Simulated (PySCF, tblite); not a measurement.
**C₆H₉GeNO₂: geometry, infrared bands and NMR shifts**

Aim: predict the infrared bands and NMR shifts of C₆H₉GeNO₂ (`C=NC1=CCO[C](=O)[GeH2][CH2]1`).

The runs use tblite 0.8.0 and PySCF 2.14.0, with density-fitted response routines of our own; the level of theory stands in each step. All values are computed, except where a source is named. Atoms are numbered from 0 throughout.

## Step 1: Starting geometry

19 atoms, charge 0, multiplicity 1; geometry from: force field or distance geometry start.

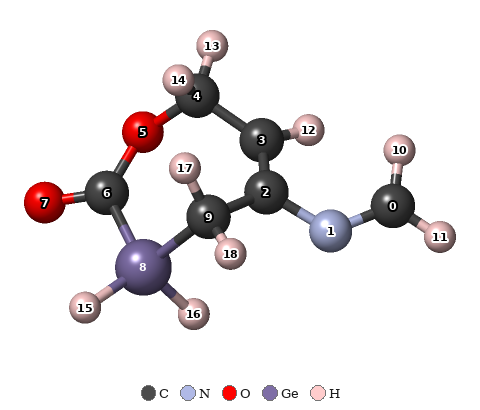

The starting geometry (carbon dark grey, nitrogen light blue, oxygen red, germanium purple, hydrogen pink), atoms numbered; sticks join atoms by distance.

## Step 2: Optimising the geometry with GFN2-xTB

What the job is given:

```
{"job": {"kind": "relax", "xc": "GFN2-xTB", "basis": "xTB"}, "charge": 0, "multiplicity": 1}
C      3.006000    -0.815200    -0.342600
N      1.801400    -1.177500    -0.120300
C      0.737000    -0.317500     0.226100
C      0.724600     0.926200    -0.272800
C     -0.336300     1.928500     0.008500
O     -1.532600     1.682700    -0.725100
C     -2.351700     0.560200    -0.612400
O     -3.561900     0.673700    -0.832100
Ge    -1.798900    -1.236900    -0.116200
C     -0.307800    -0.948100     1.126000
H      3.276500     0.244900    -0.297900
H      3.780700    -1.501100    -0.588700
H      1.557000     1.200300    -0.890700
H      0.045500     2.948900    -0.214200
H     -0.522700     1.872700     1.111700
H     -2.924500    -2.067100     0.493700
H     -1.117700    -1.858100    -1.366300
H     -0.538400    -0.198800     1.895600
H      0.054200    -1.908500     1.510200
```

On the command line:

```bash
> OMP_NUM_THREADS=1 python probes_run.py task.json out
```

The driver reads the jobs from task.json and runs them one after another.

Output:

```text
step      E/eV     max force
  0    -825.12269    2.283
  1    -825.28724    2.142
  2    -825.40994    0.724
  3    -825.49884    0.692
  4    -825.55723    0.718
  5    -825.58779    0.516
  6    -825.61770    0.519
  7    -825.63858    0.618
  8    -825.65415    0.309
  9    -825.66520    0.252
 10    -825.67414    0.250
 11    -825.68253    0.297
 12    -825.69091    0.309
 13    -825.69772    0.186
 14    -825.70372    0.193
 15    -825.71085    0.238
 16    -825.71877    0.302
 17    -825.72656    0.274
 18    -825.73296    0.178
 19    -825.73746    0.183
 20    -825.74112    0.240
 21    -825.74526    0.220
 22    -825.74938    0.145
 23    -825.75340    0.151
 24    -825.75775    0.218
 25    -825.76251    0.238
 26    -825.76737    0.178
 27    -825.77173    0.138
 28    -825.77534    0.162
 29    -825.77892    0.193
 30    -825.78268    0.175
 31    -825.78592    0.146
 32    -825.78843    0.133
 33    -825.79053    0.139
 34    -825.79272    0.134
 35    -825.79523    0.137
 36    -825.79747    0.145
 37    -825.79902    0.136
 38    -825.80039    0.084
 39    -825.80204    0.097
 40    -825.80370    0.120
 41    -825.80600    0.135
 42    -825.80861    0.169
 43    -825.81213    0.168
 44    -825.81675    0.203
 45    -825.82172    0.183
 46    -825.82540    0.129
 47    -825.82767    0.106
 48    -825.82959    0.113
 49    -825.83184    0.123
 50    -825.83413    0.121
 51    -825.83587    0.105
 52    -825.83663    0.223
 53    -825.83820    0.075
 54    -825.83948    0.069
 55    -825.84177    0.119
 56    -825.84352    0.113
 57    -825.84493    0.067
 58    -825.84596    0.072
 59    -825.84699    0.076
 60    -825.84800    0.087
 61    -825.84943    0.102
 62    -825.85111    0.128
 63    -825.85271    0.138
 64    -825.85459    0.120
 65    -825.85625    0.127
 66    -825.85796    0.076
 67    -825.85907    0.128
 68    -825.86063    0.095
 69    -825.86257    0.113
 70    -825.86391    0.129
 71    -825.86537    0.102
 72    -825.86732    0.082
 73    -825.86858    0.126
 74    -825.87015    0.081
 75    -825.87146    0.085
 76    -825.87240    0.054
 77    -825.87307    0.056
 78    -825.87367    0.054
 79    -825.87429    0.067
 80    -825.87497    0.071
 81    -825.87558    0.058
 82    -825.87605    0.054
 83    -825.87640    0.063
 84    -825.87674    0.061
 85    -825.87719    0.052
 86    -825.87769    0.073
 87    -825.87811    0.073
 88    -825.87842    0.045
 89    -825.87864    0.033
 90    -825.87883    0.031
 91    -825.87903    0.044
 92    -825.87924    0.049
 93    -825.87944    0.038
 94    -825.87959    0.034
 95    -825.87971    0.027
 96    -825.87979    0.018
 97    -825.87984    0.013
 98    -825.87987    0.011
 99    -825.87989    0.016
100    -825.87992    0.013
101    -825.87996    0.019
102    -825.88004    0.028
103    -825.88014    0.028
104    -825.88025    0.021
105    -825.88034    0.019
106    -825.88041    0.017
107    -825.88048    0.020
108    -825.88055    0.017
109    -825.88065    0.021
110    -825.88079    0.027
111    -825.88096    0.030
112    -825.88113    0.032
113    -825.88126    0.030
114    -825.88137    0.032
115    -825.88147    0.030
116    -825.88156    0.027
117    -825.88165    0.025
118    -825.88171    0.015
119    -825.88175    0.018
120    -825.88178    0.020
121    -825.88182    0.014
122    -825.88186    0.017
123    -825.88190    0.015
124    -825.88193    0.014
125    -825.88194    0.014
126    -825.88196    0.010
127    -825.88197    0.008
```

Step by step: (not every step is listed)

```tsv
step	energy from step 0 (eV)	largest force (eV/Å)
0	0.0000	2.2831
1	-0.1645	2.1418
2	-0.2872	0.7237
3	-0.3761	0.6923
4	-0.4345	0.7178
5	-0.4651	0.5165
6	-0.4950	0.5194
7	-0.5159	0.6181
8	-0.5315	0.3089
19	-0.6148	0.1832
30	-0.6600	0.1750
41	-0.6833	0.1349
52	-0.7139	0.2230
63	-0.7300	0.1382
74	-0.7475	0.0810
85	-0.7545	0.0524
96	-0.7571	0.0181
107	-0.7578	0.0201
118	-0.7590	0.0151
122	-0.7592	0.0173
123	-0.7592	0.0150
124	-0.7592	0.0139
125	-0.7592	0.0145
126	-0.7593	0.0102
127	-0.7593	0.0077
```

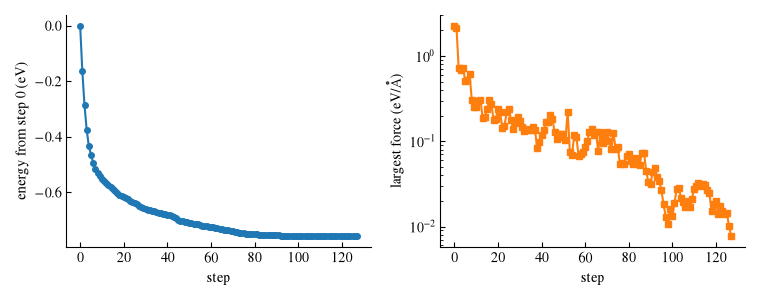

Energy and force, step by step.

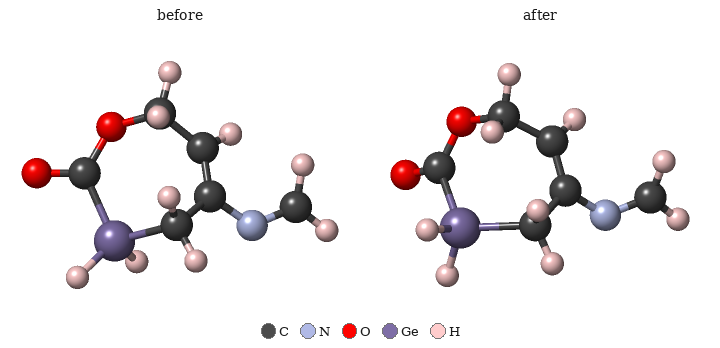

The geometry before (left) and after (right).

Close pairs (by a distance rule), those that changed most:

```tsv
bond	before (Å)	after (Å)	change (Å)
C6–Ge8	1.945	2.016	+0.071
O5–C6	1.394	1.328	-0.066
Ge8–H16	1.553	1.499	-0.054
Ge8–C9	1.962	2.007	+0.045
N1–C2	1.412	1.377	-0.034
C6–O7	1.235	1.201	-0.034
C0–N1	1.277	1.254	-0.024
C4–H14	1.120	1.099	-0.021
```

The end geometry stands in the next job.

## Step 3: Infrared spectrum with GFN2-xTB

What the job is given:

```
{"job": {"kind": "ir", "xc": "GFN2-xTB", "basis": "xTB"}, "charge": 0, "multiplicity": 1}
C      3.137105    -0.692470    -0.353192
N      1.931970    -1.038227    -0.369982
C      0.891306    -0.293939     0.139566
C      0.705977     0.990840    -0.197664
C     -0.529569     1.763579     0.141884
O     -1.501690     1.700325    -0.902985
C     -2.169515     0.565386    -1.072523
O     -2.942471     0.442898    -1.983482
Ge    -1.923288    -0.995537     0.178993
C     -0.078404    -1.085754     0.963523
H      3.513202     0.209185     0.136554
H      3.858986    -1.333963    -0.837246
H      1.418719     1.481384    -0.844064
H     -0.300278     2.827112     0.238764
H     -0.982020     1.413555     1.080382
H     -2.929388    -0.934216     1.308315
H     -2.274280    -2.205154    -0.634350
H     -0.101485    -0.688696     1.980465
H      0.265322    -2.117057     1.019579
```

Output:

```text
mode    cm-1     km/mol
  1      48.3      2.39
  2      62.0      0.42
  3     122.3      8.49
  4     158.7      1.93
  5     189.1      8.14
  6     230.1      3.71
  7     272.5      2.22
  8     309.6     16.83
  9     324.6     24.03
 10     346.2      6.66
 11     393.3     15.88
 12     446.0      2.48
 13     482.7      4.92
 14     516.9      3.89
 15     548.8     37.67
 16     618.1     39.23
 17     621.8     85.33
 18     631.4      6.25
 19     679.1    108.73
 20     726.1      4.45
 21     764.2     43.49
 22     797.4     16.84
 23     825.5    176.04
 24     839.3     64.92
 25     962.8     60.02
 26     973.2     13.13
 27    1018.8     53.76
 28    1058.8      3.97
 29    1094.7     24.97
 30    1119.8     82.10
 31    1142.7     83.71
 32    1167.5     18.15
 33    1209.9     63.24
 34    1243.2     39.22
 35    1287.5     35.29
 36    1313.7     12.22
 37    1417.9      1.20
 38    1427.7      4.95
 39    1447.3      5.06
 40    1639.9     39.40
 41    1730.9    457.39
 42    1736.0     19.43
 43    1903.7    349.02
 44    2032.9    384.78
 45    2873.1     41.03
 46    2908.5     78.29
 47    2947.6     20.36
 48    2981.1     10.18
 49    3002.6      8.82
 50    3073.2     16.31
 51    3086.0     23.40
```

Which atoms move in the most intense modes:

```tsv
cm⁻¹	km/mol	atoms
622	85.3	H15 42 %, C6 29 %
679	108.7	H15 18 %, H16 17 %, O7 14 %, C4 13 %
826	176.0	H16 25 %, H15 25 %, C9 10 %
1120	82.1	C6 21 %, O5 18 %, H11 12 %
1143	83.7	H11 13 %, C6 11 %, H10 11 %, C4 10 %
1731	457.4	C6 59 %, O7 40 %
1904	349.0	H15 91 %
2033	384.8	H16 91 %
```

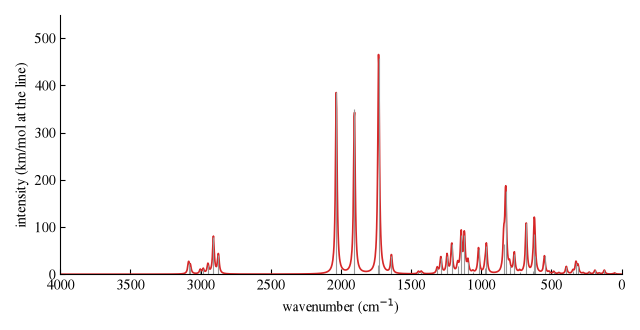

The infrared spectrum from these modes, unscaled. Lines are broadened to a width of 14 cm⁻¹ (Lorentzian).

## Step 4: NMR shieldings: PBE0/pcSseg-1

Same as in step 3 but for these lines:

```diff
@@ -1,2 +1,2 @@
-{"job": {"kind": "ir", "xc": "GFN2-xTB", "basis": "xTB"}, "charge": 0, "multiplicity": 1}
+{"job": {"kind": "nmr", "xc": "PBE0", "basis": "pcSseg-1"}, "charge": 0, "multiplicity": 1}
 C      3.137105    -0.692470    -0.353192
```

Level: GIAO PBE0/pcSseg-1 NMR shielding, non-relativistic, gas phase.

Output:

```text
coarse grid: 76224 points
cycle   1  E = -2514.9653432589  dE =  1.080e+00  |g| = 1.250e+00  |ddm| = 4.226e+00
cycle   2  E = -2514.3735575068  dE =  5.918e-01  |g| = 2.111e+00  |ddm| = 2.212e+00
cycle   3  E = -2515.1308006312  dE = -7.572e-01  |g| = 4.919e-01  |ddm| = 1.807e+00
cycle   4  E = -2515.1714397209  dE = -4.064e-02  |g| = 1.515e-01  |ddm| = 3.733e-01
cycle   5  E = -2515.1748539390  dE = -3.414e-03  |g| = 6.056e-02  |ddm| = 1.368e-01
cycle   6  E = -2515.1755067637  dE = -6.528e-04  |g| = 1.188e-02  |ddm| = 4.794e-02
cycle   7  E = -2515.1755292157  dE = -2.245e-05  |g| = 4.297e-03  |ddm| = 1.189e-02
cycle   8  E = -2515.1755330099  dE = -3.794e-06  |g| = 1.734e-03  |ddm| = 4.401e-03
final grid: 162048 points
cycle   9  E = -2515.1754723514  dE =  2.114e-06  |g| = 3.608e-03  |ddm| = 5.035e-03
cycle  10  E = -2515.1754620713  dE =  1.028e-05  |g| = 7.691e-03  |ddm| = 8.673e-03
cycle  11  E = -2515.1754752522  dE = -1.318e-05  |g| = 3.478e-04  |ddm| = 5.916e-03
cycle  12  E = -2515.1754752706  dE = -1.842e-08  |g| = 7.128e-05  |ddm| = 2.506e-04
cycle  13  E = -2515.1754752715  dE = -9.522e-10  |g| = 1.570e-05  |ddm| = 6.149e-05
converged SCF energy = -2515.1754752715

GIAO shielding tensors (ppm)
atom      isotropic    diamagn.    paramagn.     s11        s22        s33       span
  0 C       37.556     255.108    -217.552    -42.835     26.363    129.140    171.974
  1 N     -143.831     331.031    -474.862   -451.203   -181.135    200.844    652.047
  2 C       20.682     256.251    -235.569    -79.314     22.221    119.139    198.452
  3 C       79.754     258.301    -178.547      6.544     79.883    152.836    146.292
  4 C      121.770     250.216    -128.446     94.801    110.794    159.715     64.914
  5 O       66.601     398.477    -331.877   -165.350    167.805    197.347    362.697
  6 C        3.419     250.006    -246.587    -85.649     41.720     54.187    139.836
  7 O     -216.631     398.476    -615.107   -590.264   -262.614    202.984    793.249
  8 Ge    1510.765    2754.104   -1243.340   1377.938   1510.979   1643.376    265.438
  9 C      166.974     249.790     -82.816    151.309    165.192    184.421     33.111
 10 H       24.144      31.127      -6.983     21.465     24.003     26.965      5.501
 11 H       24.746      28.494      -3.748     22.794     24.562     26.881      4.086
 12 H       26.633      34.378      -7.744     22.978     28.185     28.736      5.758
 13 H       27.042      29.328      -2.286     22.744     26.014     32.369      9.624
 14 H       27.045      31.935      -4.890     25.064     26.438     29.634      4.570
 15 H       26.921      28.094      -1.173     21.077     21.824     37.862     16.785
 16 H       27.294      28.633      -1.339     20.485     22.540     38.856     18.370
 17 H       29.390      30.511      -1.121     25.215     27.121     35.834     10.619
 18 H       29.577      30.498      -0.921     24.961     27.585     36.186     11.225
```

Run time: 56 s. Hardware: 1 thread of Arm Neoverse V2, shared host; peak memory 1.2 GiB.

The references, computed at this level on geometries of the same kind, shield at (ppm): ¹H TMS 31.72, ¹³C TMS 186.9, ¹⁵N NH3 267.7, ¹⁷O H2O 336.1, ⁷³Ge GeMe4 1331. Their shielding less the atom's gives the shift. The references are single molecules in the gas phase, so shifts against H2O, NH3, PH3, H3PO4 or CFCl3 are not on the usual liquid scales and can be off by tens of ppm. Atoms listed in one row are averaged.

```tsv
atoms	environment	σ (ppm)	δ (ppm)
C6	carbonyl carbon	3.4	183.5
C2	fully substituted alkene carbon	20.7	166.2
C0	C=N carbon	37.6	149.4
C3	alkene CH	79.8	107.2
C4	allylic sp3 CH2 bonded to O	121.8	65.2
C9	allylic sp3 CH2 bonded to Ge	167.0	20.0
H10	hydrogen on a C=N carbon	24.14	7.57
H11	hydrogen on a C=N carbon	24.75	6.97
H12	hydrogen on an alkene CH	26.63	5.08
H13, H14	hydrogen on an allylic sp3 CH2 bonded to O	27.04	4.67
H15, H16	hydrogen on a germanium bonded to 2 C, in a 7-membered ring	27.11	4.61
H17, H18	hydrogen on an allylic sp3 CH2 bonded to Ge	29.48	2.23
N1	imine nitrogen	-143.8	411.6
O7	ester carbonyl oxygen	-216.6	552.7
O5	ester alkoxy oxygen	66.6	269.5
Ge8	germanium bonded to 2 C, 2 H, in a 7-membered ring	1511	-180
```

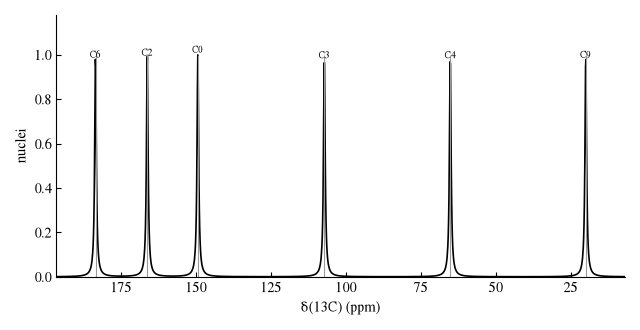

¹³C lines at the computed shifts, without couplings. Lines are broadened to a width of 0.65 ppm (Lorentzian).

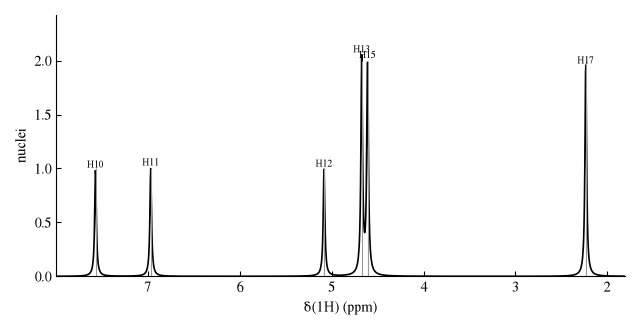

¹H lines at the computed shifts, without couplings. Lines are broadened to a width of 0.02 ppm (Lorentzian).

Charges from the same density, by scheme (e):

```tsv
atoms	Mulliken	IAO	Hirshfeld	ESP fit
C0	0.03	-0.11	0.02	0.18
N1	-0.38	-0.23	-0.12	-0.49
C2	0.01	0.13	0.05	0.34
C3	-0.16	-0.25	-0.09	-0.37
C4	0.08	-0.07	0.01	-0.03
O5	-0.41	-0.32	-0.11	-0.31
C6	0.28	0.32	0.12	0.55
O7	-0.37	-0.42	-0.26	-0.48
Ge8	0.35	0.53	0.33	0.25
C9	-0.41	-0.52	-0.15	-0.28
```

Mulliken charges:

C0 0.03; N1 -0.38; C2 0.01; C3 -0.16; C4 0.08; O5 -0.41; C6 0.28; O7 -0.37; Ge8 0.35; C9 -0.41; H10 0.10; H11 0.13; H12 0.10; H13 0.14; H14 0.14; H15 0.01; H16 0.03; H17 0.17; H18 0.16

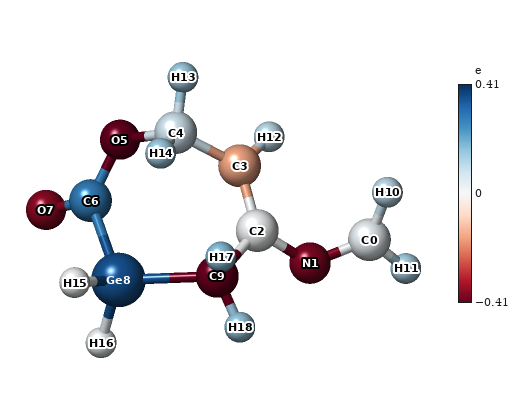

Mulliken charges, as colours on the atoms.

Mayer bond orders: C0–N1 1.92, N1–C2 1.09, C2–C3 1.73, C3–C4 1.07, C4–O5 0.84, O5–C6 1.06, C6–O7 1.92, C6–Ge8 0.82, Ge8–C9 0.91, C9–C2 1.00.

Ring of atoms C2, C3, C4, O5, C6, Ge8, C9: NICS(0) -1.4, NICS(1) -3.6, NICS(1)zz 0.7 ppm (means of both faces).

## Step 5: Results

| quantity | value |
| --- | --- |
| strongest single infrared mode (GFN2-xTB) | 1731 cm⁻¹, 457 km/mol |
| zero-point energy (GFN2-xTB) | 84.0 kcal/mol |
| ¹³C shifts against TMS (PBE0/pcSseg-1) | 183.5, 166.2, 149.4, 107.2, 65.2, 20.0 ppm |
| ¹H shifts against TMS (PBE0/pcSseg-1, means over atoms taken as alike) | 7.57, 6.97, 5.08, 4.67, 4.61, 2.23 ppm |
| ¹⁵N shifts against NH3 (PBE0/pcSseg-1) | 411.6 ppm |
| ¹⁷O shifts against H2O (PBE0/pcSseg-1) | 552.7, 269.5 ppm |
| ⁷³Ge shifts against GeMe4 (PBE0/pcSseg-1) | -180 ppm |

What this shows: Relaxing lowered the energy by 0.759 eV in 127 steps; the close pair that moved most is C6–Ge8, from 1.945 to 2.016 Å. No mode is imaginary among the 51: a minimum at this level. The strongest single mode, at 1731 cm⁻¹, moves mainly C6 and O7. GFN2-xTB is a fitted tight-binding method: band positions and strengths are rough. Its intensities can rank the bands wrongly. At PBE0/pcSseg-1: The widest tensor belongs to O7: span 793 ppm, with a paramagnetic part of -615 ppm. Spin-orbit coupling is left out, which matters for shieldings and couplings at and beside the heavy atoms.
